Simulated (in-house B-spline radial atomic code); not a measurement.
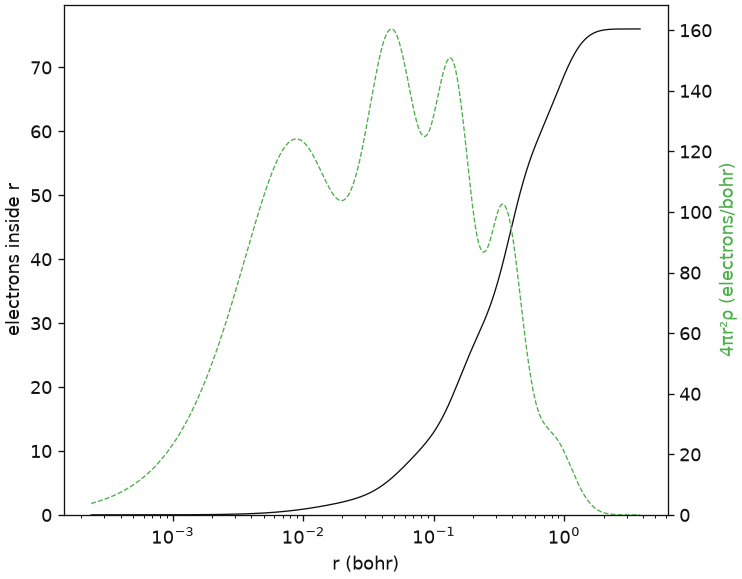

Po⁸⁺ (Z = 84, 76 electrons); electrons: [Xe] 4f14 5d8 (high spin). Method: scalar-relativistic (spin-free one-electron X2C) LDA (Slater, VWN5), spin-polarised, spherical fractional occupations, Fermi nucleus, basis-set limit; computed with an in-house B-spline radial code. Radial functions and radii carry no picture-change correction.

The plot shows the number of electrons inside radius r (solid) and the radial density 4πr²ρ (dashed).

Question: What does the plot show?

Answer: The count levels off at 76 electrons. Half of them lie within 0.325 bohr, 90 % within 0.982 bohr and 99 % within 1.64 bohr. The radial density has minima at 0.020, 0.085 and 0.24 bohr, where the count stands at 2.0, 11.0 and 30.2; these part the shells that the density resolves.

The run behind this took 0.69 s (wall time) on one thread (processor not recorded).
